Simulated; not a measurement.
# TaGeMo3: one candidate of a structure search

The task: take a trial cell of TaGeMo3 to zero force and stress.

Program: an electronic-structure code. Level of theory: DFT PBE, scalar-relativistic, plane waves, PAW. These are calculated values, not measurements.

## Step 1: The starting structure

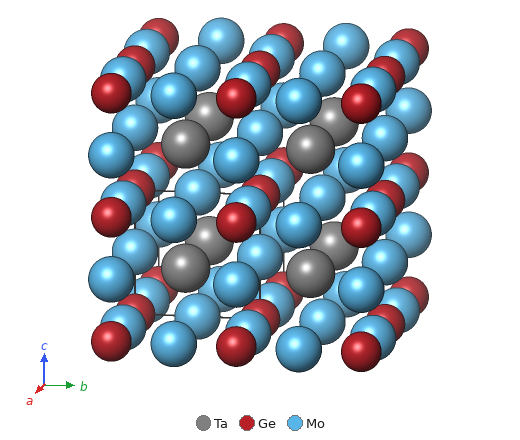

The starting structure, seen slightly off an axis (tantalum grey, germanium red, molybdenum blue). 2×2×2 cells are drawn. Atoms on the faces are drawn again on the opposite ones.

Structure file:

```
CELL_PARAMETERS angstrom
4.44305 0.00000 0.00000
0.00000 4.44305 0.00000
0.00000 0.00000 4.44305
ATOMIC_POSITIONS crystal
Ta 0.50000 0.50000 0.50000
Ge 0.00000 0.00000 0.00000
Mo 0.50000 0.00000 0.00000
Mo 0.00000 0.50000 0.00000
Mo 0.00000 0.00000 0.50000
```

The cell is invented: random cell by space group and Wyckoff sites (Pm-3m, No. 221). The dimensions are guesses.

## Step 2: A first look at the guess

Contents of input.yaml:

```yaml
crystal:
  lattice:
    - [4.44305453, 0.0, 0.0]
    - [0.0, 4.44305453, 0.0]
    - [0.0, 0.0, 4.44305453]
  atoms:
    - { symbol: Ta, position: [0.5, 0.5, 0.5] }
    - { symbol: Ge, position: [0.0, 0.0, 0.0] }
    - { symbol: Mo, position: [0.5, 0.0, 0.0] }
    - { symbol: Mo, position: [0.0, 0.5, 0.0] }
    - { symbol: Mo, position: [0.0, 0.0, 0.5] }
basis:
  ecutwfc: 420
kpoints:
  mp_grid: { grid: [4, 4, 4] }
hamiltonian:
  xc: pbe
scf:
  occupations: { method: gaussian, width: 0.1 }
  lower_state_search: "off"
output:
  forces: true
  stress: true
  eigenvalues: true
```

The run is started by

```sh
$ dft run input.yaml --threads 1 --pin off --max-ram 2560MiB --backend cpu --events-out ev --progress --plain --runs-dir out
```

Standard output, shortened:

```text
[...]
SCF converged after 7 iterations
Free energy (F): -29088.807934 eV
[...]
E sigma→0 (E₀):  -29088.788050 eV
Entropy (-TS):   -0.039769 eV (-7.954 meV/atom)
Fermi energy:    16.974149 eV
[...]
--- Forces (eV/Å), atoms counted from 1 ---
  atom   1  Ta     0.00000000    -0.00000000     0.00000000
  atom   2  Ge    -0.00000000    -0.00000000     0.00000000
  atom   3  Mo     0.00000000    -0.00000000     0.00000000
  atom   4  Mo     0.00000000    -0.00000000    -0.00000000
  atom   5  Mo     0.00000000    -0.00000000    -0.00000000
[...]
--- Stress (GPa, compression-positive) ---
       15.971411      -0.000000       0.000000
       -0.000000      15.971411       0.000000
        0.000000       0.000000      15.971411
  P = ⅓ Tr σ = 15.9714 GPa (159.714 kbar)
--- Band table (eV; the first three rows and the last of 10) ---
[...]
```

Run time: 1.9 s. Hardware: 1 thread of AMD EPYC 7R32 (Zen 2), shared host; peak memory 0.4 GiB.

The probe gives pressure 16.0 GPa, largest force 0.00 eV/Å, gap on this mesh none (metal). A guess like this is first relaxed loosely on the coarse mesh.

## Step 3: Rough relaxation on the coarse mesh

Edit input.yaml of step 2 so:

```diff
@@ -24 +24,6 @@
   eigenvalues: true
+relax:
+  adjacent_minimum: "off"
+  f_tol: 0.04
+  max_steps: 70
+  cell: { stress_tol: 0.4 }
```

The run is started by

```sh
$ dft run input.yaml --threads 1 --pin off --max-ram 2560MiB --backend cpu --events-out ev --progress --plain --runs-dir out
```

Standard output:

```text
Warning: RAYON_NUM_THREADS=1 ignored (pool sized by the plan → 1); use --threads N
Engine: dft, x86_64-unknown-linux-gnu
Pseudopotentials: kind: paw
Pseudopotential: Ta, paw, valence charge 13, recommended cutoff 420 eV (normal), Ta.paw
Pseudopotential: Ge, paw, valence charge 14, recommended cutoff 420 eV (normal), Ge.paw
Pseudopotential: Mo, paw, valence charge 14, recommended cutoff 420 eV (normal), Mo.paw
Functional definition: PBE
  parameter kappa = 0.804
  parameter beta = 0.06672455060314922
  exchange = pbe_x(kappa = kappa, mu = beta*pi^2/3)
  correlation = pbe_c(beta = beta)
Crystal: 5 atoms, lattice volume = 87.709 Å³
Basis set: ecut = 420 eV, 1743 PW (Γ), exchange–correlation on 60×60×60 points (8 copies of the dense FFT grid, shifted against one another)
Bands: 42, of which v1, the nominal top of the filled ones, is band 35 counted from 1 (34 counted from 0)
Symmetry: 48 space group operations
Space group: Pm-3m (ITA 221), of the structure as read, at distance tolerance 4.4e-5 Å
k-points: 10 of 64
Non-local potential: Ta, projectors of the file, l = 0: 3, l = 1: 2, l = 2: 2, l = 3: 1
Non-local potential: Ge, projectors of the file, l = 0: 2, l = 1: 2, l = 2: 3, l = 3: 1
Non-local potential: Mo, projectors of the file, l = 0: 3, l = 1: 2, l = 2: 2, l = 3: 1
PAW form: soft (Blöchl's): semilocal exchange-correlation on the pseudo side does not see the compensation charge
PAW one-centre angular grid: Ta, 590 points (default); XC on 64 Gauss nodes
PAW one-centre angular grid: Ge, 590 points (default); XC on 64 Gauss nodes
PAW one-centre angular grid: Mo, 590 points (default); XC on 64 Gauss nodes
Initial density: superposition of atomic densities (neutral atoms: chi_scale 0, normalization atom), corrected by the library's trained network
Initial wavefunctions: pseudopotential atomic-orbital guess
Functional: x = pbe(κ = 0.804, μ = 0.2195149727645171), c = pbe(β = 0.06672455060314922)
SCF iter   1: F=—  HF=-29088.833059 eV  |F-HF|=—  |Δ(HF+E_count)|=         —  Δρ=1.28e-2  dr2=1.65e-1  ethr=1.77e-3  ⟨swp⟩=5.1  Hψ=1624  notcnv=0
preconditioner: auto → Kerker (q_TF=auto, 2.621 Å⁻¹)  [metal: Δε(μ)=0.042 eV  Ē_g=4.514 eV  σ=0.100 eV  W_gap=0.23  n_scr=26 (ndim 8)  ℏωp=20.6 eV  f_vac=0.000  D(μ)=8.22/eV (n_scr^D=92)]
SCF iter   2: F=—  HF=-29088.814048 eV  |F-HF|=—  |Δ(HF+E_count)|=   1.90e-2  Δρ=6.76e-3  dr2=4.11e-2  ethr=2.39e-4  ⟨swp⟩=1.1  Hψ=501  notcnv=0
SCF iter   3: F=—  HF=-29088.808501 eV  |F-HF|=—  |Δ(HF+E_count)|=   5.55e-3  Δρ=1.37e-3  dr2=1.53e-3  ethr=5.95e-5  ⟨swp⟩=2.0  Hψ=583  notcnv=0
SCF iter   4: F=—  HF=-29088.807791 eV  |F-HF|=—  |Δ(HF+E_count)|=   7.10e-4  Δρ=5.10e-4  dr2=1.89e-4  ethr=2.22e-6  ⟨swp⟩=2.0  Hψ=582  notcnv=0
SCF iter   5: F=—  HF=-29088.807782 eV  |F-HF|=—  |Δ(HF+E_count)|=   9.26e-6  Δρ=1.37e-4  dr2=1.54e-5  ethr=2.73e-7  ⟨swp⟩=2.0  Hψ=591  notcnv=0  defer=1
SCF iter   6: F=—  HF=-29088.807934 eV  |F-HF|=—  |Δ(HF+E_count)|=   1.52e-4  Δρ=2.89e-5  dr2=9.07e-7  ethr=2.24e-8  ⟨swp⟩=2.0  Hψ=514  notcnv=0  defer=1
SCF iter   7: F=-29088.807934 eV  HF=-29088.807934 eV  |F-HF|=9.73e-9  |Δ(HF+E_count)|=   1.89e-7  Δρ=7.28e-6  dr2=5.04e-8  ethr=1.45e-10  ⟨swp⟩=8.6  Hψ=1720  notcnv=0
SCF 1 converged in 7 iterations: F = -29088.807934 eV  dr2 = 5.04e-8
relax step   1: F+E_penalty+E_count = -29088.80793422 eV  Δ(F+E_penalty+E_count) = +0.000e0 eV  max|allowed force component| = 5.096e-29 eV/Å  Δτ_max = 0.0000 Å  P = +15.971 GPa  Ω = 87.709 Å³  (7 SCF iters, dr2 threshold 1.00e-7 eV, accepted)
Crystal: 5 atoms, lattice volume = 98.797 Å³
Basis set: ecut = 420 eV, 1935 PW (Γ), exchange–correlation on 60×60×60 points (8 copies of the dense FFT grid, shifted against one another)
Initial density: handed on by an earlier stage of this run
Initial wavefunctions: those handed on with the density
iter 1 solved again at ethr=2.98e-4 eV; its pass at ethr=3.10e-3 eV (dr2=2.06e-1 eV) is discarded
SCF iter   1: F=—  HF=-29089.088107 eV  |F-HF|=—  |Δ(HF+E_count)|=         —  Δρ=1.10e-2  dr2=2.06e-1  ethr=2.98e-4  ⟨swp⟩=1.0  Hψ=1902  notcnv=0
preconditioner: auto → Kerker (q_TF=auto, 2.570 Å⁻¹)  [metal: Δε(μ)=0.029 eV  Ē_g=3.959 eV  σ=0.100 eV  W_gap=0.16  n_scr=26 (ndim 8)  ℏωp=19.4 eV  f_vac=0.000  D(μ)=8.72/eV (n_scr^D=92)]
SCF iter   2: F=—  HF=-29089.062531 eV  |F-HF|=—  |Δ(HF+E_count)|=   2.56e-2  Δρ=5.67e-3  dr2=4.61e-2  ethr=2.98e-4  ⟨swp⟩=1.7  Hψ=437  notcnv=0
SCF iter   3: F=—  HF=-29089.056450 eV  |F-HF|=—  |Δ(HF+E_count)|=   6.08e-3  Δρ=1.45e-3  dr2=2.01e-3  ethr=6.68e-5  ⟨swp⟩=2.0  Hψ=604  notcnv=0
SCF iter   4: F=—  HF=-29089.055587 eV  |F-HF|=—  |Δ(HF+E_count)|=   8.63e-4  Δρ=5.78e-4  dr2=3.04e-4  ethr=2.91e-6  ⟨swp⟩=2.0  Hψ=574  notcnv=0
SCF iter   5: F=—  HF=-29089.055543 eV  |F-HF|=—  |Δ(HF+E_count)|=   4.39e-5  Δρ=1.25e-4  dr2=1.63e-5  ethr=4.40e-7  ⟨swp⟩=2.0  Hψ=582  notcnv=0
SCF iter   6: F=—  HF=-29089.055543 eV  |F-HF|=—  |Δ(HF+E_count)|=   1.96e-7  Δρ=2.80e-5  dr2=1.02e-6  ethr=2.37e-8  ⟨swp⟩=2.0  Hψ=596  notcnv=0
SCF iter   7: F=-29089.055543 eV  HF=-29089.055543 eV  |F-HF|=3.10e-8  |Δ(HF+E_count)|=   2.43e-7  Δρ=6.99e-6  dr2=4.80e-8  ethr=7.25e-10  ⟨swp⟩=5.1  Hψ=1535  notcnv=0
SCF 2 converged in 7 iterations: F = -29089.055543 eV  dr2 = 4.80e-8
relax step   2: F+E_penalty+E_count = -29089.05554270 eV  Δ(F+E_penalty+E_count) = -2.476e-1 eV  max|allowed force component| = 3.973e-29 eV/Å  Δτ_max = 0.0000 Å  P = -6.368 GPa  Ω = 98.797 Å³  energy of the carried Pulay correction = -3.283e-3 eV  (7 SCF iters, dr2 threshold 5.00e-7 eV, accepted)
Crystal: 5 atoms, lattice volume = 95.361 Å³
Basis set: ecut = 420 eV, 1863 PW (Γ), exchange–correlation on 60×60×60 points (8 copies of the dense FFT grid, shifted against one another)
iter 1 solved again at ethr=2.51e-5 eV; its pass at ethr=3.10e-3 eV (dr2=1.73e-2 eV) is discarded
SCF iter   1: F=—  HF=-29089.139145 eV  |F-HF|=—  |Δ(HF+E_count)|=         —  Δρ=3.27e-3  dr2=1.74e-2  ethr=2.51e-5  ⟨swp⟩=1.0  Hψ=1827  notcnv=0
preconditioner: auto → Kerker (q_TF=auto, 2.585 Å⁻¹)  [metal: Δε(μ)=0.052 eV  Ē_g=4.155 eV  σ=0.100 eV  W_gap=0.28  n_scr=26 (ndim 8)  ℏωp=19.8 eV  f_vac=0.000  D(μ)=8.57/eV (n_scr^D=92)]
SCF iter   2: F=—  HF=-29089.136863 eV  |F-HF|=—  |Δ(HF+E_count)|=   2.28e-3  Δρ=1.69e-3  dr2=3.89e-3  ethr=2.51e-5  ⟨swp⟩=1.7  Hψ=430  notcnv=0
SCF iter   3: F=—  HF=-29089.136315 eV  |F-HF|=—  |Δ(HF+E_count)|=   5.49e-4  Δρ=4.24e-4  dr2=1.56e-4  ethr=5.64e-6  ⟨swp⟩=2.0  Hψ=602  notcnv=0
SCF iter   4: F=—  HF=-29089.136303 eV  |F-HF|=—  |Δ(HF+E_count)|=   1.13e-5  Δρ=1.71e-4  dr2=2.29e-5  ethr=2.27e-7  ⟨swp⟩=2.0  Hψ=576  notcnv=0
SCF iter   5: F=—  HF=-29089.136302 eV  |F-HF|=—  |Δ(HF+E_count)|=   1.56e-6  Δρ=3.40e-5  dr2=1.10e-6  ethr=3.31e-8  ⟨swp⟩=2.3  Hψ=633  notcnv=0
SCF iter   6: F=-29089.136302 eV  HF=-29089.136302 eV  |F-HF|=4.64e-8  |Δ(HF+E_count)|=   4.17e-8  Δρ=7.98e-6  dr2=6.60e-8  ethr=7.25e-10  ⟨swp⟩=5.1  Hψ=1523  notcnv=0
SCF 3 converged in 6 iterations: F = -29089.136302 eV  dr2 = 6.60e-8
relax step   3: F+E_penalty+E_count = -29089.13630161 eV  Δ(F+E_penalty+E_count) = -8.076e-2 eV  max|allowed force component| = 8.622e-29 eV/Å  Δτ_max = 0.0000 Å  P = -0.893 GPa  Ω = 95.361 Å³  energy of the carried Pulay correction = -2.308e-3 eV  (6 SCF iters, dr2 threshold 5.00e-7 eV, accepted)
Crystal: 5 atoms, lattice volume = 94.823 Å³
iter 1 solved again at ethr=6.07e-7 eV; its pass at ethr=3.10e-3 eV (dr2=4.19e-4 eV) is discarded
SCF iter   1: F=—  HF=-29089.137858 eV  |F-HF|=—  |Δ(HF+E_count)|=         —  Δρ=5.12e-4  dr2=4.19e-4  ethr=6.07e-7  ⟨swp⟩=2.1  Hψ=1759  notcnv=0
preconditioner: auto → Kerker (q_TF=auto, 2.588 Å⁻¹)  [metal: Δε(μ)=0.046 eV  Ē_g=4.169 eV  σ=0.100 eV  W_gap=0.25  n_scr=26 (ndim 8)  ℏωp=19.8 eV  f_vac=0.000  D(μ)=8.49/eV (n_scr^D=92)]
SCF iter   2: F=—  HF=-29089.137869 eV  |F-HF|=—  |Δ(HF+E_count)|=   1.13e-5  Δρ=2.63e-4  dr2=9.05e-5  ethr=6.07e-7  ⟨swp⟩=1.8  Hψ=453  notcnv=0
SCF iter   3: F=—  HF=-29089.137856 eV  |F-HF|=—  |Δ(HF+E_count)|=   1.34e-5  Δρ=7.56e-5  dr2=5.92e-6  ethr=1.31e-7  ⟨swp⟩=2.0  Hψ=594  notcnv=0
SCF iter   4: F=—  HF=-29089.137853 eV  |F-HF|=—  |Δ(HF+E_count)|=   2.75e-6  Δρ=2.87e-5  dr2=7.79e-7  ethr=8.57e-9  ⟨swp⟩=2.0  Hψ=592  notcnv=0
iter 5 did not close the SCF: its close was put off for the readings that it lacked (scf_convergence_deferred on its scf_iter line)
SCF iter   5: F=-29089.137853 eV  HF=-29089.137853 eV  |F-HF|=2.57e-8  |Δ(HF+E_count)|=   6.78e-8  Δρ=5.98e-6  dr2=4.46e-8  ethr=1.13e-9  ⟨swp⟩=2.0  Hψ=538  notcnv=0
SCF iter   6: F=-29089.137853 eV  HF=-29089.137853 eV  |F-HF|=1.31e-9  |Δ(HF+E_count)|=   2.15e-9  Δρ=1.53e-6  dr2=2.48e-9  ethr=6.47e-11  ⟨swp⟩=2.0  Hψ=1281  notcnv=0
SCF 4 converged in 6 iterations: F = -29089.137853 eV  dr2 = 2.48e-9
relax step   4: F+E_penalty+E_count = -29089.13785270 eV  Δ(F+E_penalty+E_count) = -1.551e-3 eV  max|allowed force component| = 6.745e-30 eV/Å  Δτ_max = 0.0000 Å  P = +0.066 GPa  Ω = 94.823 Å³  energy of the carried Pulay correction = -2.152e-3 eV  (6 SCF iters, dr2 threshold 5.00e-7 eV, accepted)
Basis set: ecut = 420 eV, 1863 PW (Γ), exchange–correlation on 64×64×64 points (8 copies of the dense FFT grid, shifted against one another)
Initial wavefunctions: pseudopotential atomic-orbital guess (no wavefunctions were taken with the density)
iter 1 solved again at ethr=5.11e-8 eV; its pass at ethr=3.10e-3 eV (dr2=3.52e-5 eV) is discarded
SCF iter   1: F=—  HF=-29089.137491 eV  |F-HF|=—  |Δ(HF+E_count)|=         —  Δρ=1.04e-3  dr2=2.40e-5  ethr=5.11e-8  ⟨swp⟩=3.1  Hψ=2593  notcnv=0
preconditioner: auto → Kerker (q_TF=auto, 2.588 Å⁻¹)  [metal: Δε(μ)=0.045 eV  Ē_g=4.167 eV  σ=0.100 eV  W_gap=0.24  n_scr=26 (ndim 8)  ℏωp=19.8 eV  f_vac=0.000  D(μ)=8.48/eV (n_scr^D=92)]
SCF iter   2: F=—  HF=-29089.139489 eV  |F-HF|=—  |Δ(HF+E_count)|=   2.00e-3  Δρ=5.27e-4  dr2=6.28e-6  ethr=3.48e-8  ⟨swp⟩=1.0  Hψ=420  notcnv=0
SCF iter   3: F=—  HF=-29089.140125 eV  |F-HF|=—  |Δ(HF+E_count)|=   6.36e-4  Δρ=6.21e-6  dr2=2.29e-8  ethr=9.10e-9  ⟨swp⟩=1.0  Hψ=420  notcnv=0
SCF iter   4: F=—  HF=-29089.140125 eV  |F-HF|=—  |Δ(HF+E_count)|=  8.22e-10  Δρ=2.84e-6  dr2=4.20e-9  ethr=3.32e-11  ⟨swp⟩=2.3  Hψ=669  notcnv=0
iter 5 did not close the SCF: its close was put off for the readings that it lacked (scf_convergence_deferred on its scf_iter line)
SCF iter   5: F=-29089.140125 eV  HF=-29089.140125 eV  |F-HF|=5.82e-11  |Δ(HF+E_count)|=  2.91e-11  Δρ=8.52e-7  dr2=2.73e-10  ethr=6.09e-12  ⟨swp⟩=2.2  Hψ=635  notcnv=0
SCF iter   6: F=-29089.140125 eV  HF=-29089.140125 eV  |F-HF|=7.28e-12  |Δ(HF+E_count)|=  2.91e-11  Δρ=2.42e-7  dr2=4.16e-11  ethr=1.00e-12  ⟨swp⟩=2.0  Hψ=1235  notcnv=0
SCF 5 converged in 6 iterations: F = -29089.140125 eV  dr2 = 4.16e-11
relax step   5: F+E_penalty+E_count = -29089.14012529 eV  Δ(F+E_penalty+E_count) = -2.273e-3 eV  max|allowed force component| = 4.759e-30 eV/Å  Δτ_max = 0.0000 Å  P = +0.072 GPa  Ω = 94.823 Å³  stress off target by 7.22e-2 GPa  SCF on the basis re-selected at this cell (its energy is not comparable with the rows above)  (6 SCF iters)
basis re-selected at this cell: Δ(F+E_penalty+E_count) = -2.273e-3 eV, ΔP = +0.006 GPa vs the last step (what re-selecting the basis moved, of the pressure what is left beyond the Pulay correction that the steps carried, after the strain that the cell walked since its last selection, with what the two solves' SCF thresholds leave and, on support functions, any second-order correction that the steps lacked; it is no measure of the basis error at this ecutwfc). The dense FFT grid was sized anew with the basis: this SCF ran on 32×32×32 points, the steps before it on 30×30×30, so part of this shift can come from that change (see relax.cell in the input reference). This SCF's stress stands 7.22e-2 GPa from its target on what of the cell is left free (relax.cell.stress_tol is 4.00e-1 GPa) and its largest allowed force component is 4.76e-30 eV/Å (relax.f_tol is 4.00e-2 eV/Å): within both
SCF converged after 6 iterations
Free energy (F): -29089.140125 eV
Harris-Foulkes:  -29089.140125 eV  (|F-HF|=7.28e-12)
Internal energy: -29089.097722 eV  (E = F + TS)
E sigma→0 (E₀):  -29089.118924 eV
Entropy (-TS):   -0.042403 eV (-8.481 meV/atom)
Fermi energy:    15.462584 eV
--- Per-component energies (eV) ---
  E_band       = -588.386878
  E_kinetic    = 1792.172572
  E_local      = -6344.395273  (includes V_loc(G=0)·N_el)
  E_nonlocal   = 864.097646
  E_hartree    = 2452.281996
  E_xc         = -840.359516
  E_vxc        = -950.004488  (∫ρ·V_xc dr)
  E_paw        = -20018.717679  (= ΣΔE_a)
  E_vpaw       = -854.821989  (= ΣTr[D̂ρ^β])
  E_aug_tail   = 0.000625  (compensation charges beyond the density's cutoff)
  E_ewald      = -6994.178092
  E_smearing   = -0.042403  (= −TS)
  E_closure    = 0.000000  (closes the sum)
  Σ components = -29089.140125   (vs F -29089.140125, Δ=0.00e0)
--- Forces (eV/Å), atoms counted from 1 ---
  atom   1  Ta     0.00000000     0.00000000    -0.00000000
  atom   2  Ge    -0.00000000    -0.00000000     0.00000000
  atom   3  Mo    -0.00000000    -0.00000000     0.00000000
  atom   4  Mo     0.00000000    -0.00000000    -0.00000000
  atom   5  Mo     0.00000000    -0.00000000     0.00000000
  max |Σ_I F_I| component: 5.26e-30 eV/Å
--- Stress (GPa, compression-positive) ---
        0.072223       0.000000      -0.000000
        0.000000       0.072223      -0.000000
       -0.000000      -0.000000       0.072223
  P = ⅓ Tr σ = 0.0722 GPa (0.722 kbar)
--- Band table (eV; the first three rows and the last of 10) ---
  k-point 0: bands = ["-53.2082", "-45.3453", "-45.2981", "-45.2981", "-19.7139", "-19.7139", "-19.7139", "-19.5561", "-19.5561", "-19.5561", "-19.3083", "-19.3083", "-19.3083", "-19.2476", "-19.2476", "-19.2476", "-8.7572", "-8.7572", "-8.6231", "-8.6231", "-8.6231", "4.2937", "10.1640", "12.3834", "12.3834", "12.3834", "12.3902", "12.3902", "14.7297", "14.7297", "14.7297", "14.9068", "14.9068", "14.9068", "15.8783", "15.8783", "17.7512", "17.7600", "17.7600", "17.7600", "18.1021", "18.1021"]
  k-point 1: bands = ["-53.2082", "-45.3391", "-45.3035", "-45.2980", "-19.6960", "-19.6890", "-19.6890", "-19.5626", "-19.5626", "-19.5594", "-19.3120", "-19.3120", "-19.3098", "-19.2952", "-19.2647", "-19.2647", "-8.7572", "-8.7026", "-8.6231", "-8.6169", "-8.6169", "4.7243", "10.5390", "12.3074", "12.4934", "12.4934", "12.6252", "12.8114", "12.9999", "14.1601", "14.1601", "14.4887", "15.2669", "15.2669", "15.8593", "15.9408", "17.1599", "17.4179", "17.5315", "17.5315", "17.7613", "17.9254"]
  k-point 2: bands = ["-53.2082", "-45.3296", "-45.3123", "-45.2980", "-19.6827", "-19.6534", "-19.6534", "-19.5806", "-19.5806", "-19.5469", "-19.3537", "-19.3114", "-19.2998", "-19.2998", "-19.2969", "-19.2969", "-8.7571", "-8.6485", "-8.6230", "-8.6107", "-8.6107", "5.2906", "10.3779", "12.1990", "12.5529", "12.6504", "12.6504", "13.0353", "13.4150", "13.7190", "13.7190", "13.9139", "15.2897", "15.9076", "15.9251", "15.9251", "16.3583", "16.3583", "16.4224", "16.4825", "17.7627", "17.7752"]
  k-point 9: bands = ["-53.2081", "-45.3122", "-45.3122", "-45.3122", "-19.9310", "-19.6611", "-19.6611", "-19.6611", "-19.5497", "-19.5497", "-19.3285", "-19.3285", "-19.3285", "-19.2235", "-19.2235", "-19.2235", "-8.5988", "-8.5988", "-8.5988", "-8.5866", "-8.5866", "7.8266", "9.7576", "9.7576", "9.7576", "11.6918", "13.6080", "13.6080", "13.6080", "14.6765", "14.6765", "14.6765", "15.2823", "15.2823", "15.7208", "15.7208", "15.7208", "17.5437", "17.5437", "17.5437", "17.7273", "17.7273"]
--- Relaxed structure (4 steps of the walk, 4 accepted, 1 SCFs on fresh bases) ---
  F+E_penalty+E_count = -29089.14012529 eV   max|allowed force component| = 4.759e-30 eV/Å   (the final SCF, on the basis selected at the relaxed cell)
  cell:  # Å, volume = 94.8233 Å³
    - [4.560071267401506, 1.6691392851356043e-33, -2.5679065925163146e-33]
    - [1.4123486258839729e-33, 4.560071267401506, 2.5679065925163148e-34]
    - [-3.0814879110195774e-33, 2.5679065925163148e-34, 4.560071267401506]
  atoms:
    - { symbol: Ta, position: [0.5, 0.5, 0.5] }
    - { symbol: Ge, position: [-3.90122817136451e-35, -3.0704110607684505e-36, -8.669395936369445e-36] }
    - { symbol: Mo, position: [0.5, -5.7795972909374994e-36, -1.047552008986913e-35] }
    - { symbol: Mo, position: [4.334697968445261e-36, 0.5, -1.0475520089865847e-35] }
    - { symbol: Mo, position: [-2.8897986452480328e-36, -6.682659367684051e-36, 0.5] }
```

It took 10 s on 1 thread of AMD EPYC 7R32 (Zen 2), shared host; peak memory 0.42 GiB.

The steps of the relaxation:

| step | energy from step 1 (eV/cell) | largest force component (eV/Å) | pressure (GPa) | volume (Å³) |
| --- | --- | --- | --- | --- |
| 1 | 0.0000 | 0.0000 | 15.97 | 87.71 |
| 2 | -0.2476 | 0.0000 | -6.37 | 98.80 |
| 3 | -0.3284 | 0.0000 | -0.89 | 95.36 |
| 4 | -0.3299 | 0.0000 | 0.07 | 94.82 |
| 5 | -0.3322 | 0.0000 | 0.07 | 94.82 |

Step 1 is the start. Step 5 repeats the geometry before it on a plane-wave basis chosen anew for that cell, so its energy need not be comparable with the rows above.

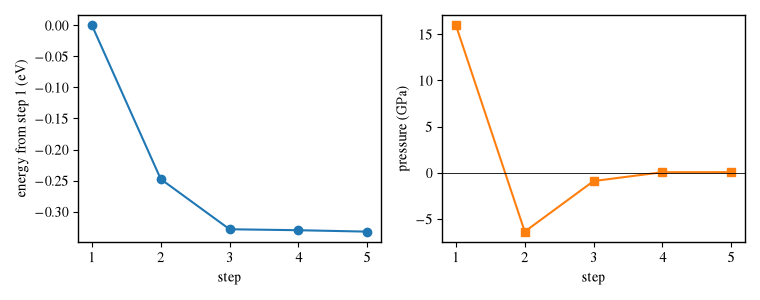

Energy and pressure along the relaxation.

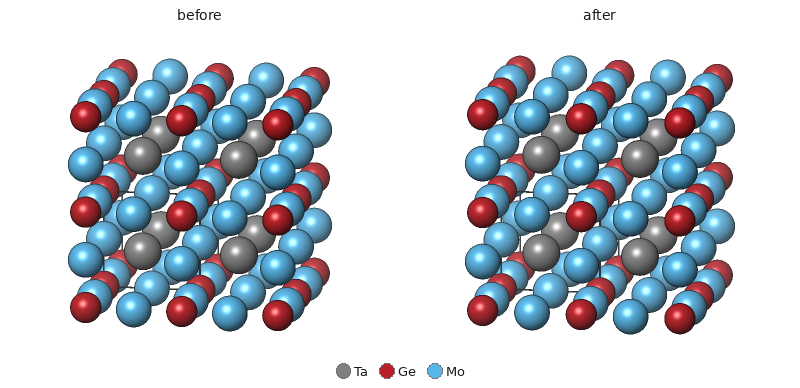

The structure before (left) and after (right) the relaxation, drawn at the same scale.

|  | before | after | change |
| --- | --- | --- | --- |
| a (Å) | 4.443 | 4.560 | +2.6 % |
| b (Å) | 4.443 | 4.560 | +2.6 % |
| c (Å) | 4.443 | 4.560 | +2.6 % |
| volume (Å³/atom) | 17.54 | 18.96 | +8.1 % |
| shortest distance (Å) | 2.222 | 2.280 | +2.6 % |
| space group (0.01 Å) | Pm-3m | Pm-3m | same |

Forces and stress were held to the start's 48 operations: a distortion of lower symmetry was not tested.

(Part 1 of 2 ends here.)
